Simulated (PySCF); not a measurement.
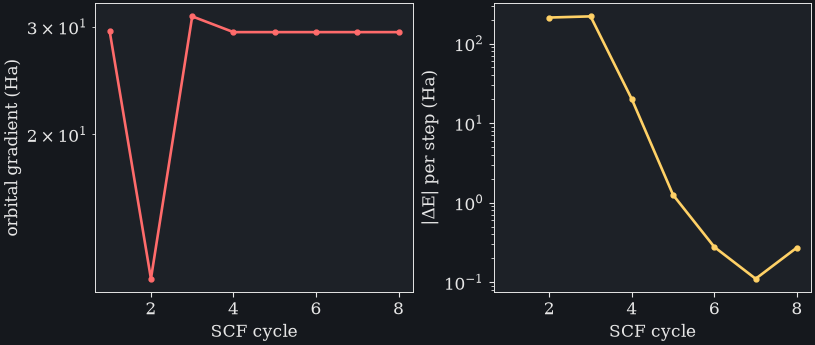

The plot shows the SCF cycles of a calculation: orbital gradient, step-to-step change of the total energy.

Th(O)(Se), run with PySCF.

```
mol = gto.M(atom='''
Th    -0.66531    -0.00176     0.63547
O      0.59758     0.00158     2.01633
Se     0.32367     0.00086    -1.76844''',
    basis={'Th': 'Stuttgart RSC 1997', 'O': 'def2-SVP', 'Se': 'def2-SVP'},
    ecp={'Th': 'Stuttgart RSC 1997'},
    charge=0, spin=0)
mf = dft.RKS(mol, xc='PBE')
mf.grids.atom_grid = (50, 194)  # f atoms: at least (60, 302), unpruned
mf = mf.density_fit()  # Th AutoAux, O def2-universal-JKFIT, Se def2-universal-JKFIT
mf.conv_tol = 1e-08; mf.max_cycle = 8
mf.kernel(dm0)
```

Launched with:
```bash
OMP_NUM_THREADS=4 python run.py
```

**How did this run end?**

It did not converge: it stopped after 8 cycles. The orbital gradient never comes down: it stays between about 12 and 30.

Time and hardware: the PySCF run behind this (3 atoms in its input) lasted 1.9 s of wall time on 4 threads of Arm Neoverse V2. The host was shared, so the time is rough.
